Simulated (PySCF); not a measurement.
# C3H8BFSi: core binding energies at several levels of theory, part 2 of 4

PySCF 2.14.0. Atoms count from 0.

## Step 4: Core holes by ΔSCF: PBE0, X2C

What the job is given:

```
{"job": {"kind": "xps", "xc": "PBE0"}, "charge": 0, "multiplicity": 1}
B      2.437995     0.260012     0.608030
Si     0.547628     0.776711     0.172355
C     -0.294822    -0.116967    -1.299707
C     -1.507635    -0.290865    -0.382389
F     -2.246253    -1.425157    -0.625697
C     -0.846187    -0.251592     0.997313
H      3.306527     1.045868     0.901987
H      2.725403    -0.915369     0.579111
H      0.246811     2.241955     0.186863
H      0.195841    -1.093987    -1.440884
H     -0.469786     0.348802    -2.278464
H     -2.189875     0.571421    -0.495335
H     -0.448600    -1.251357     1.237568
H     -1.455990     0.110469     1.835197
```

Method: delta-SCF UKS PBE0, pcX-2 on the ionised atom, pcseg-1 elsewhere, spin-free X2C.

Standard output:

```text
ground state, core basis on atom 0 (B), 159 functions
  cycle   1  E = -533.44231809  |g| = 4.85e-01
  cycle   2  E = -533.41298494  |g| = 6.36e-01
  cycle   3  E = -533.49218501  |g| = 4.58e-02
  cycle   4  E = -533.49250365  |g| = 2.41e-02
  cycle   5  E = -533.49262235  |g| = 6.03e-03
  cycle   6  E = -533.49263172  |g| = 1.62e-03
  cycle   7  E = -533.49263417  |g| = 4.10e-04
  E(ground) = -533.49297321 Eh
hole in B 1s of atom 0
  cycle   1  E = -525.86313834  |g| = 1.15e+00
  cycle   2  E = -523.77574158  |g| = 1.96e+00
  cycle   3  E = -526.05326680  |g| = 6.55e-01
  cycle   4  E = -526.26928220  |g| = 1.76e-01
  cycle   5  E = -526.27779906  |g| = 1.52e-01
  cycle   6  E = -526.29219214  |g| = 5.27e-02
  cycle   7  E = -526.29392936  |g| = 3.19e-02
  cycle   8  E = -526.29517332  |g| = 2.39e-02
  cycle   9  E = -526.29603893  |g| = 2.14e-02
  cycle  10  E = -526.29675157  |g| = 1.56e-02
  cycle  11  E = -526.29691844  |g| = 5.08e-03
  cycle  12  E = -526.29692826  |g| = 1.98e-03
  cycle  13  E = -526.29693863  |g| = 5.67e-04
  cycle  14  E = -526.29693889  |g| = 4.67e-04
  E(ion) = -526.29722801 Eh   <S^2> = 1.1228   hole on atom = 1.000   binding energy = 195.806 eV
ground state, core basis on atom 1 (Si), 170 functions
  cycle   1  E = -533.56744285  |g| = 2.07e-01
  cycle   2  E = -533.56748525  |g| = 2.51e-02
  cycle   3  E = -533.56747942  |g| = 2.14e-02
  cycle   4  E = -533.56756424  |g| = 5.73e-03
  cycle   5  E = -533.56757205  |g| = 6.09e-04
  cycle   6  E = -533.56757203  |g| = 6.54e-05
  E(ground) = -533.56792601 Eh
hole in Si 1s of atom 1
  cycle   1  E = -464.71862732  |g| = 4.39e+00
  cycle   2  E = -465.04736972  |g| = 1.95e+00
  cycle   3  E = -465.57408493  |g| = 6.51e-01
  cycle   4  E = -465.77593175  |g| = 2.51e-01
  cycle   5  E = -465.80408910  |g| = 7.87e-02
  cycle   6  E = -465.80644179  |g| = 1.11e-02
  cycle   7  E = -465.80647739  |g| = 6.44e-03
  cycle   8  E = -465.80649824  |g| = 7.67e-04
  cycle   9  E = -465.80649815  |g| = 2.58e-04
  E(ion) = -465.80682909 Eh   <S^2> = 0.7520   hole on atom = 1.000   binding energy = 1843.873 eV
hole in Si 2p of atom 1
  cycle   1  E = -529.32903963  |g| = 1.23e+00
  cycle   2  E = -529.30360509  |g| = 1.00e+00
  cycle   3  E = -529.63735676  |g| = 2.30e-01
  cycle   4  E = -529.66300369  |g| = 8.29e-02
  cycle   5  E = -529.66527389  |g| = 2.86e-02
  cycle   6  E = -529.66563003  |g| = 4.07e-03
  cycle   7  E = -529.66563632  |g| = 1.56e-03
  cycle   8  E = -529.66563824  |g| = 4.39e-04
  E(ion) = -529.66594998 Eh   <S^2> = 0.7527   hole on atom = 1.002   binding energy = 106.178 eV
  2p3/2 = 105.994 eV   2p1/2 = 106.611 eV
ground state, core basis on atom 2 (C), 159 functions
  cycle   1  E = -533.50282857  |g| = 5.88e-02
  cycle   2  E = -533.50280929  |g| = 1.85e-02
  cycle   3  E = -533.50279707  |g| = 2.00e-02
  cycle   4  E = -533.50289514  |g| = 2.01e-03
  cycle   5  E = -533.50289486  |g| = 2.92e-04
  E(ground) = -533.50323683 Eh
hole in C 1s of atom 2
  cycle   1  E = -522.28430953  |g| = 1.52e+00
  cycle   2  E = -521.78917242  |g| = 1.71e+00
  cycle   3  E = -522.82524519  |g| = 2.87e-01
  cycle   4  E = -522.85172059  |g| = 1.46e-01
  cycle   5  E = -522.85842302  |g| = 2.99e-02
  cycle   6  E = -522.85875463  |g| = 6.29e-03
  cycle   7  E = -522.85877735  |g| = 2.71e-03
  cycle   8  E = -522.85878293  |g| = 1.02e-03
  cycle   9  E = -522.85878514  |g| = 3.50e-04
  E(ion) = -522.85899850 Eh   <S^2> = 0.7641   hole on atom = 1.000   binding energy = 289.644 eV
ground state, core basis on atom 3 (C), 159 functions
  cycle   1  E = -533.50759375  |g| = 6.24e-02
  cycle   2  E = -533.50752858  |g| = 3.19e-02
  cycle   3  E = -533.50762729  |g| = 2.35e-02
  cycle   4  E = -533.50772919  |g| = 2.99e-03
  cycle   5  E = -533.50773144  |g| = 2.84e-04
  E(ground) = -533.50784951 Eh
hole in C 1s of atom 3
  cycle   1  E = -522.20372011  |g| = 1.52e+00
  cycle   2  E = -520.27552656  |g| = 2.39e+00
  cycle   3  E = -522.61138547  |g| = 5.39e-01
  cycle   4  E = -522.72553482  |g| = 3.27e-01
  cycle   5  E = -522.75969456  |g| = 8.36e-02
  cycle   6  E = -522.76213805  |g| = 1.99e-02
  cycle   7  E = -522.76235292  |g| = 6.44e-03
  cycle   8  E = -522.76238097  |g| = 2.51e-03
  cycle   9  E = -522.76238752  |g| = 1.02e-03
  cycle  10  E = -522.76238959  |g| = 2.68e-04
  E(ion) = -522.76250815 Eh   <S^2> = 0.7658   hole on atom = 1.000   binding energy = 292.396 eV
ground state, core basis on atom 4 (F), 159 functions
  cycle   1  E = -533.55243171  |g| = 1.12e-01
  cycle   2  E = -533.55215770  |g| = 5.76e-02
  cycle   3  E = -533.55228302  |g| = 5.06e-02
  cycle   4  E = -533.55267128  |g| = 1.72e-03
  cycle   5  E = -533.55267159  |g| = 5.30e-04
  cycle   6  E = -533.55267263  |g| = 6.36e-05
  E(ground) = -533.55316460 Eh
hole in F 1s of atom 4
  cycle   1  E = -507.25007748  |g| = 2.60e+00
  cycle   2  E = -507.12883495  |g| = 2.14e+00
  cycle   3  E = -508.08768655  |g| = 4.17e-01
  cycle   4  E = -508.13452178  |g| = 2.42e-01
  cycle   5  E = -508.16340677  |g| = 2.49e-02
  cycle   6  E = -508.16364349  |g| = 7.21e-03
  cycle   7  E = -508.16367771  |g| = 9.60e-04
  cycle   8  E = -508.16367806  |g| = 3.52e-04
  E(ion) = -508.16398089 Eh   <S^2> = 0.7557   hole on atom = 1.000   binding energy = 690.875 eV
```

It took 61 s on 1 thread of Arm Neoverse V1, shared host; peak memory 0.67 GiB.

Binding energies by hole, beside the orbital energy of the ground state; the difference holds orbital relaxation and, for a density functional, its self-interaction error:

```
       hole  stands for                                        environment  ΔSCF (eV; 2p as the shell's mean)  −ε (eV)   ⟨S²⟩
  B1s on B0          B0                            boron bonded to Si, 2 H                  195.81 (doubtful)    185.5  1.123
Si1s on Si1         Si1  silicon bonded to 2 C, B, H, in a 4-membered ring                            1843.87   1806.4  0.752
Si2p on Si1         Si1  silicon bonded to 2 C, B, H, in a 4-membered ring                             106.20     99.4  0.753
  C1s on C2      C2, C5                               sp3 CH2 bonded to Si                             289.64    278.3  0.764
  C1s on C3          C3                                 sp3 CH bonded to F                             292.40    280.6  0.766
  F1s on F4          F4                          fluorine on an sp3 carbon                             690.87    673.9  0.756
```

Each hole run stands for the others of its class of like atoms.

Doubtful: the ion did not converge, its hole moved, or its ⟨S²⟩ is well above 0.75.

With the spin-orbit splitting: Si1 2p3/2 105.99, 2p1/2 106.61 eV. The table gives each 2p level as the mean over the whole 2p shell (two parts 2p3/2, one part 2p1/2), which differs a little from the single hole in the log.

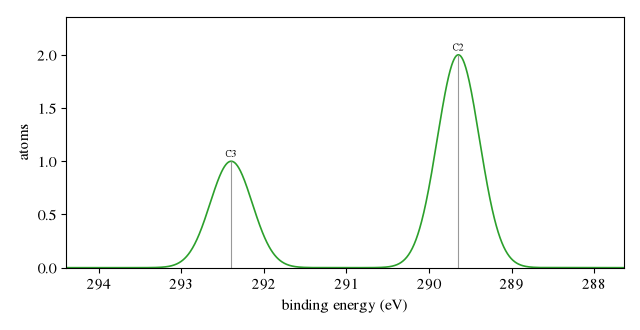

The C1s photoelectron lines, weighted by the number of atoms. Lines are broadened to a width of 0.60 eV (Gaussian).

## Step 5: Core holes by ΔSCF: PBE, X2C

Same as in step 4 but for these lines:

```diff
@@ -1,2 +1,2 @@
-{"job": {"kind": "xps", "xc": "PBE0"}, "charge": 0, "multiplicity": 1}
+{"job": {"kind": "xps", "xc": "PBE"}, "charge": 0, "multiplicity": 1}
 B      2.437995     0.260012     0.608030
```

With the program's defaults for keys left out, this is: delta-SCF UKS PBE, pcX-2 on the ionised atom, pcseg-1 elsewhere, spin-free X2C.

Standard output:

```text
ground state, core basis on atom 0 (B), 159 functions
  cycle   1  E = -533.35783103  |g| = 5.86e-01
  cycle   2  E = -533.14488934  |g| = 1.08e+00
  cycle   3  E = -533.43319914  |g| = 1.52e-01
  cycle   4  E = -533.44158482  |g| = 4.25e-02
  cycle   5  E = -533.44205447  |g| = 1.71e-02
  cycle   6  E = -533.44211431  |g| = 5.98e-03
  cycle   7  E = -533.44212300  |g| = 2.12e-03
  cycle   8  E = -533.44212389  |g| = 2.99e-04
  E(ground) = -533.44252529 Eh
hole in B 1s of atom 0
  cycle   1  E = -525.82557886  |g| = 1.15e+00
  cycle   2  E = -522.90429094  |g| = 2.34e+00
  cycle   3  E = -525.95803025  |g| = 7.82e-01
  cycle   4  E = -526.19789750  |g| = 4.01e-01
  cycle   5  E = -526.25905146  |g| = 1.39e-01
  cycle   6  E = -526.25575247  |g| = 1.48e-01
  cycle   7  E = -526.27113779  |g| = 5.12e-02
  cycle   8  E = -526.27103379  |g| = 4.33e-02
  cycle   9  E = -526.27231520  |g| = 1.68e-02
  cycle  10  E = -526.27245248  |g| = 9.37e-03
  cycle  11  E = -526.27249446  |g| = 5.93e-03
  cycle  12  E = -526.27251662  |g| = 2.30e-03
  cycle  13  E = -526.27252103  |g| = 3.65e-04
  E(ion) = -526.27285797 Eh   <S^2> = 1.0903   hole on atom = 1.000   binding energy = 195.097 eV
ground state, core basis on atom 1 (Si), 170 functions
  cycle   1  E = -533.51731065  |g| = 2.66e-01
  cycle   2  E = -533.51725978  |g| = 4.35e-02
  cycle   3  E = -533.51696883  |g| = 4.98e-02
  cycle   4  E = -533.51746036  |g| = 1.72e-02
  cycle   5  E = -533.51752413  |g| = 2.40e-03
  cycle   6  E = -533.51752483  |g| = 3.11e-04
  E(ground) = -533.51795709 Eh
hole in Si 1s of atom 1
  cycle   1  E = -464.70110846  |g| = 4.42e+00
  cycle   2  E = -463.86532332  |g| = 2.68e+00
  cycle   3  E = -464.46299920  |g| = 1.56e+00
  cycle   4  E = -465.71664867  |g| = 4.66e-01
  cycle   5  E = -465.76028093  |g| = 2.90e-01
  cycle   6  E = -465.79636355  |g| = 5.47e-02
  cycle   7  E = -465.79700012  |g| = 3.72e-02
  cycle   8  E = -465.79778277  |g| = 4.64e-03
  cycle   9  E = -465.79779354  |g| = 1.47e-03
  cycle  10  E = -465.79779368  |g| = 4.25e-04
  E(ion) = -465.79819419 Eh   <S^2> = 0.7515   hole on atom = 1.000   binding energy = 1842.749 eV
hole in Si 2p of atom 1
  cycle   1  E = -529.28791788  |g| = 1.24e+00
  cycle   2  E = -528.53285101  |g| = 1.62e+00
  cycle   3  E = -529.43958811  |g| = 6.48e-01
  cycle   4  E = -529.62028981  |g| = 1.46e-01
  cycle   5  E = -529.62358191  |g| = 8.36e-02
  cycle   6  E = -529.62721110  |g| = 2.09e-02
  cycle   7  E = -529.62737148  |g| = 6.57e-03
  cycle   8  E = -529.62739633  |g| = 1.94e-03
  cycle   9  E = -529.62739872  |g| = 5.95e-04
  cycle  10  E = -529.62739802  |g| = 1.21e-04
  E(ion) = -529.62777216 Eh   <S^2> = 0.7517   hole on atom = 1.002   binding energy = 105.857 eV
  2p3/2 = 105.677 eV   2p1/2 = 106.301 eV
ground state, core basis on atom 2 (C), 159 functions
  cycle   1  E = -533.45158530  |g| = 7.39e-02
  cycle   2  E = -533.45138940  |g| = 3.45e-02
  cycle   3  E = -533.45122298  |g| = 4.34e-02
  cycle   4  E = -533.45169505  |g| = 6.42e-03
  cycle   5  E = -533.45170875  |g| = 9.53e-04
  cycle   6  E = -533.45170900  |g| = 3.11e-04
  E(ground) = -533.45213818 Eh
hole in C 1s of atom 2
  cycle   1  E = -522.24338350  |g| = 1.53e+00
  cycle   2  E = -521.02174555  |g| = 2.19e+00
  cycle   3  E = -522.74667345  |g| = 4.23e-01
  cycle   4  E = -522.77764809  |g| = 3.55e-01
  cycle   5  E = -522.81810579  |g| = 6.92e-02
  cycle   6  E = -522.82001582  |g| = 1.65e-02
  cycle   7  E = -522.82015661  |g| = 5.97e-03
  cycle   8  E = -522.82017603  |g| = 1.77e-03
  cycle   9  E = -522.82017732  |g| = 3.83e-04
  E(ion) = -522.82043915 Eh   <S^2> = 0.7615   hole on atom = 1.000   binding energy = 289.303 eV
ground state, core basis on atom 3 (C), 159 functions
  cycle   1  E = -533.45596144  |g| = 7.80e-02
  cycle   2  E = -533.45550336  |g| = 5.92e-02
  cycle   3  E = -533.45577390  |g| = 4.64e-02
  cycle   4  E = -533.45615266  |g| = 7.61e-03
  cycle   5  E = -533.45616804  |g| = 8.99e-04
  cycle   6  E = -533.45616720  |g| = 3.47e-04
  E(ground) = -533.45630915 Eh
hole in C 1s of atom 3
  cycle   1  E = -522.16593604  |g| = 1.53e+00
  cycle   2  E = -518.11967887  |g| = 2.96e+00
  cycle   3  E = -519.25983807  |g| = 2.03e+00
  cycle   4  E = -522.57533532  |g| = 6.48e-01
  cycle   5  E = -522.69692060  |g| = 2.11e-01
  cycle   6  E = -522.72034197  |g| = 1.15e-01
  cycle   7  E = -522.72622718  |g| = 4.07e-02
  cycle   8  E = -522.72703793  |g| = 1.33e-02
  cycle   9  E = -522.72714223  |g| = 1.80e-03
  cycle  10  E = -522.72714460  |g| = 4.03e-04
  E(ion) = -522.72728215 Eh   <S^2> = 0.7625   hole on atom = 1.000   binding energy = 291.952 eV
ground state, core basis on atom 4 (F), 159 functions
  cycle   1  E = -533.50108866  |g| = 1.40e-01
  cycle   2  E = -533.50000340  |g| = 9.67e-02
  cycle   3  E = -533.50005058  |g| = 9.59e-02
  cycle   4  E = -533.50142010  |g| = 5.01e-03
  cycle   5  E = -533.50142763  |g| = 1.59e-03
  cycle   6  E = -533.50142798  |g| = 4.21e-04
  E(ground) = -533.50204720 Eh
hole in F 1s of atom 4
  cycle   1  E = -507.20125395  |g| = 2.62e+00
  cycle   2  E = -505.87606660  |g| = 2.73e+00
  cycle   3  E = -507.34485018  |g| = 1.10e+00
  cycle   4  E = -507.96227415  |g| = 5.18e-01
  cycle   5  E = -508.10391342  |g| = 1.76e-01
  cycle   6  E = -508.11498148  |g| = 9.72e-02
  cycle   7  E = -508.11985619  |g| = 1.16e-02
  cycle   8  E = -508.11993213  |g| = 3.14e-03
  cycle   9  E = -508.11993757  |g| = 5.92e-04
  cycle  10  E = -508.11993851  |g| = 1.39e-04
  E(ion) = -508.12029535 Eh   <S^2> = 0.7546   hole on atom = 1.000   binding energy = 690.673 eV
```

Wall time 32 s (1 thread of Arm Neoverse V1, shared host); peak memory 0.69 GiB.

Binding energies by hole, beside the orbital energy of the ground state; the difference holds orbital relaxation and, for a density functional, its self-interaction error:

```
       hole  stands for                                        environment  ΔSCF (eV; 2p as the shell's mean)  −ε (eV)   ⟨S²⟩
  B1s on B0          B0                            boron bonded to Si, 2 H                  195.10 (doubtful)    177.9  1.090
Si1s on Si1         Si1  silicon bonded to 2 C, B, H, in a 4-membered ring                            1842.75   1783.3  0.752
Si2p on Si1         Si1  silicon bonded to 2 C, B, H, in a 4-membered ring                             105.88     93.9  0.752
  C1s on C2      C2, C5                               sp3 CH2 bonded to Si                             289.30    269.1  0.762
  C1s on C3          C3                                 sp3 CH bonded to F                             291.95    271.3  0.762
  F1s on F4          F4                          fluorine on an sp3 carbon                             690.67    660.0  0.755
```

Each hole run stands for the others of its class of like atoms.

Doubtful: the ion did not converge, its hole moved, or its ⟨S²⟩ is well above 0.75.

With the spin-orbit splitting: Si1 2p3/2 105.68, 2p1/2 106.30 eV. The table gives each 2p level as the mean over the whole 2p shell (two parts 2p3/2, one part 2p1/2), which differs a little from the single hole in the log.

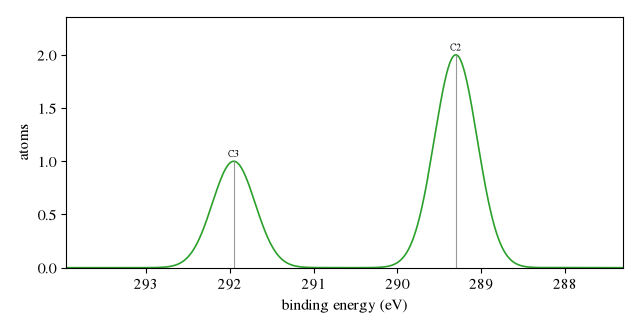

The C1s photoelectron lines, weighted by the number of atoms. Lines are broadened to a width of 0.60 eV (Gaussian).

## Step 6: Core-electron binding energies: HF, X2C

Same as in step 5 but for these lines:

```diff
@@ -1,2 +1,2 @@
-{"job": {"kind": "xps", "xc": "PBE"}, "charge": 0, "multiplicity": 1}
+{"job": {"kind": "xps", "xc": "HF"}, "charge": 0, "multiplicity": 1}
 B      2.437995     0.260012     0.608030
```

With the program's defaults for keys left out, this is: delta-SCF UKS HF, pcX-2 on the ionised atom, pcseg-1 elsewhere, spin-free X2C.

Standard output:

```text
ground state, core basis on atom 0 (B), 159 functions
  cycle   1  E = -531.75401326  |g| = 5.77e-01
  cycle   2  E = -531.84135464  |g| = 3.14e-01
  cycle   3  E = -531.86021813  |g| = 7.30e-02
  cycle   4  E = -531.86231605  |g| = 1.43e-02
  cycle   5  E = -531.86241508  |g| = 4.17e-03
  cycle   6  E = -531.86242731  |g| = 1.48e-03
  cycle   7  E = -531.86242889  |g| = 3.24e-04
  E(ground) = -531.86242889 Eh
hole in B 1s of atom 0
  cycle   1  E = -524.23194080  |g| = 1.13e+00
  cycle   2  E = -524.32897054  |g| = 7.18e-01
  cycle   3  E = -524.59968666  |g| = 2.43e-01
  cycle   4  E = -524.63403777  |g| = 5.38e-02
  cycle   5  E = -524.63743596  |g| = 2.57e-02
  cycle   6  E = -524.63883360  |g| = 1.15e-02
  cycle   7  E = -524.63918590  |g| = 5.92e-03
  cycle   8  E = -524.63931913  |g| = 2.63e-03
  cycle   9  E = -524.63934536  |g| = 1.61e-03
  cycle  10  E = -524.63935896  |g| = 1.20e-03
  cycle  11  E = -524.63937021  |g| = 8.17e-04
  cycle  12  E = -524.63937641  |g| = 4.28e-04
  E(ion) = -524.63937641 Eh   <S^2> = 0.7814   hole on atom = 1.000   binding energy = 196.549 eV
ground state, core basis on atom 1 (Si), 170 functions
  cycle   1  E = -531.93953687  |g| = 7.27e-02
  cycle   2  E = -531.93972141  |g| = 6.37e-03
  cycle   3  E = -531.93972936  |g| = 2.07e-03
  cycle   4  E = -531.93973052  |g| = 7.21e-04
  cycle   5  E = -531.93973074  |g| = 2.38e-04
  E(ground) = -531.93973074 Eh
hole in Si 1s of atom 1
  cycle   1  E = -463.00748431  |g| = 4.32e+00
  cycle   2  E = -463.94837267  |g| = 1.03e+00
  cycle   3  E = -464.06615404  |g| = 1.06e-01
  cycle   4  E = -464.07017146  |g| = 2.80e-02
  cycle   5  E = -464.07055274  |g| = 7.43e-03
  cycle   6  E = -464.07060727  |g| = 3.69e-03
  cycle   7  E = -464.07063040  |g| = 2.09e-03
  cycle   8  E = -464.07064463  |g| = 1.22e-03
  cycle   9  E = -464.07064984  |g| = 6.45e-04
  cycle  10  E = -464.07065165  |g| = 2.15e-04
  E(ion) = -464.07065165 Eh   <S^2> = 0.7561   hole on atom = 1.000   binding energy = 1846.812 eV
hole in Si 2p of atom 1
  cycle   1  E = -527.71763969  |g| = 1.21e+00
  cycle   2  E = -528.00485342  |g| = 4.29e-01
  cycle   3  E = -528.04639238  |g| = 3.99e-02
  cycle   4  E = -528.04728971  |g| = 1.76e-02
  cycle   5  E = -528.04750278  |g| = 7.09e-03
  cycle   6  E = -528.04757103  |g| = 3.70e-03
  cycle   7  E = -528.04760164  |g| = 1.80e-03
  cycle   8  E = -528.04761122  |g| = 8.80e-04
  cycle   9  E = -528.04761317  |g| = 4.32e-04
  E(ion) = -528.04761317 Eh   <S^2> = 0.7604   hole on atom = 1.002   binding energy = 105.910 eV
  2p3/2 = 105.717 eV   2p1/2 = 106.312 eV
ground state, core basis on atom 2 (C), 159 functions
  cycle   1  E = -531.87433268  |g| = 2.96e-02
  cycle   2  E = -531.87446348  |g| = 5.18e-03
  cycle   3  E = -531.87447158  |g| = 2.44e-03
  cycle   4  E = -531.87447327  |g| = 5.46e-04
  cycle   5  E = -531.87447343  |g| = 1.91e-04
  E(ground) = -531.87447343 Eh
hole in C 1s of atom 2
  cycle   1  E = -520.65230821  |g| = 1.50e+00
  cycle   2  E = -520.99389939  |g| = 8.19e-01
  cycle   3  E = -521.21804846  |g| = 1.11e-01
  cycle   4  E = -521.22332097  |g| = 2.69e-02
  cycle   5  E = -521.22388706  |g| = 1.64e-02
  cycle   6  E = -521.22432385  |g| = 8.74e-03
  cycle   7  E = -521.22451883  |g| = 3.12e-03
  cycle   8  E = -521.22453950  |g| = 1.17e-03
  cycle   9  E = -521.22454203  |g| = 3.70e-04
  E(ion) = -521.22454203 Eh   <S^2> = 0.7881   hole on atom = 1.000   binding energy = 289.799 eV
ground state, core basis on atom 3 (C), 159 functions
  cycle   1  E = -531.87989614  |g| = 3.49e-02
  cycle   2  E = -531.88007575  |g| = 7.52e-03
  cycle   3  E = -531.88008869  |g| = 3.45e-03
  cycle   4  E = -531.88009146  |g| = 6.33e-04
  cycle   5  E = -531.88009164  |g| = 2.77e-04
  E(ground) = -531.88009164 Eh
hole in C 1s of atom 3
  cycle   1  E = -520.56095717  |g| = 1.49e+00
  cycle   2  E = -520.86235963  |g| = 8.80e-01
  cycle   3  E = -521.10955671  |g| = 1.52e-01
  cycle   4  E = -521.11849453  |g| = 4.56e-02
  cycle   5  E = -521.11955364  |g| = 1.98e-02
  cycle   6  E = -521.12018340  |g| = 1.23e-02
  cycle   7  E = -521.12062687  |g| = 5.54e-03
  cycle   8  E = -521.12071448  |g| = 2.43e-03
  cycle   9  E = -521.12072783  |g| = 1.27e-03
  cycle  10  E = -521.12073167  |g| = 6.19e-04
  cycle  11  E = -521.12073274  |g| = 1.90e-04
  E(ion) = -521.12073274 Eh   <S^2> = 0.8012   hole on atom = 1.000   binding energy = 292.777 eV
ground state, core basis on atom 4 (F), 159 functions
  cycle   1  E = -531.92579553  |g| = 4.02e-02
  cycle   2  E = -531.92591150  |g| = 1.10e-02
  cycle   3  E = -531.92592975  |g| = 5.51e-03
  cycle   4  E = -531.92593489  |g| = 7.22e-04
  cycle   5  E = -531.92593518  |g| = 2.37e-04
  E(ground) = -531.92593518 Eh
hole in F 1s of atom 4
  cycle   1  E = -505.63699233  |g| = 2.56e+00
  cycle   2  E = -506.30341395  |g| = 1.19e+00
  cycle   3  E = -506.53735474  |g| = 8.71e-02
  cycle   4  E = -506.53951985  |g| = 2.00e-02
  cycle   5  E = -506.53977009  |g| = 9.88e-03
  cycle   6  E = -506.53984127  |g| = 2.78e-03
  cycle   7  E = -506.53984839  |g| = 8.02e-04
  cycle   8  E = -506.53984918  |g| = 2.92e-04
  E(ion) = -506.53984918 Eh   <S^2> = 0.7618   hole on atom = 1.000   binding energy = 690.791 eV
```

It took 37 s on 1 thread of Arm Neoverse V1, shared host; peak memory 0.54 GiB.

The holes in one table. −ε is the ground-state orbital energy:

```
       hole  stands for                                        environment  ΔSCF (eV; 2p as the shell's mean)  −ε (eV)   ⟨S²⟩
  B1s on B0          B0                            boron bonded to Si, 2 H                             196.55    207.6  0.781
Si1s on Si1         Si1  silicon bonded to 2 C, B, H, in a 4-membered ring                            1846.81   1875.7  0.756
Si2p on Si1         Si1  silicon bonded to 2 C, B, H, in a 4-membered ring                             105.92    114.9  0.760
  C1s on C2      C2, C5                               sp3 CH2 bonded to Si                             289.80    305.4  0.788
  C1s on C3          C3                                 sp3 CH bonded to F                             292.78    308.0  0.801
  F1s on F4          F4                          fluorine on an sp3 carbon                             690.79    715.4  0.762
```

Each hole run stands for the others of its class of like atoms.

With the spin-orbit splitting: Si1 2p3/2 105.72, 2p1/2 106.31 eV. The table gives each 2p level as the mean over the whole 2p shell (two parts 2p3/2, one part 2p1/2), which differs a little from the single hole in the log.

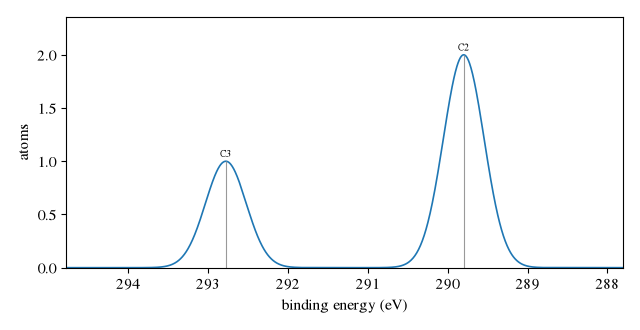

The C1s photoelectron lines, weighted by the number of atoms. Lines are broadened to a width of 0.60 eV (Gaussian).

(Part 2 of 4 ends here.)
